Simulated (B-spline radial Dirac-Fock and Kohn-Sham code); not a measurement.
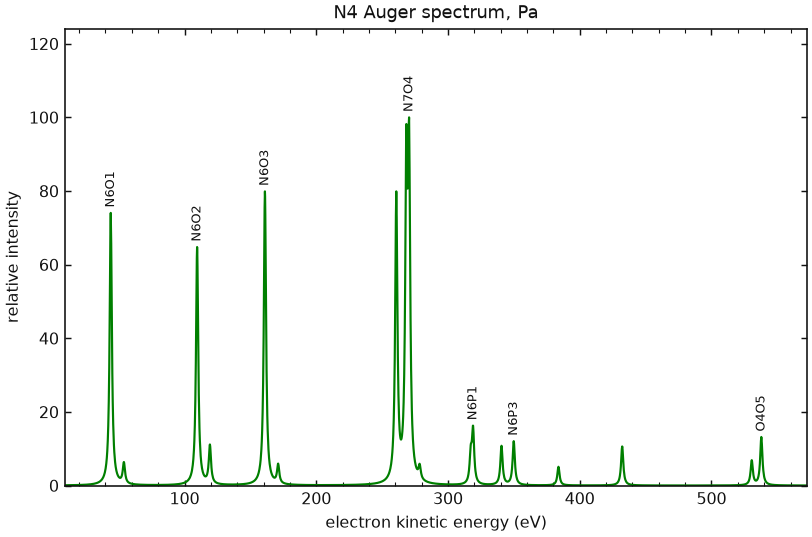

**Figure.** Auger and Coster–Kronig groups that fill an N4 (4d3/2) hole, broadened by 2.0 eV full width. Kinetic energies count from the vacuum level; very weak lines are left out. It refers to the protactinium atom in the configuration [Rn] 5f2 6d1 7s2. Computed with a B-spline radial code: independent-particle Coulomb rates on relativistic LDA orbitals, configuration-average energies from Dirac–Fock. Widths ruled by Coster–Kronig decay come out up to twice the measured ones in this model.

The strongest group is N4-N7O4 at 270.5 eV (14 % of the non-radiative width), followed by N4-N6O5 at 268.4 eV (14 %), N4-N6O3 at 161.0 eV (13 %), N4-N6O4 at 260.8 eV (13 %). The lines shown span 44.01 eV to 537.9 eV.
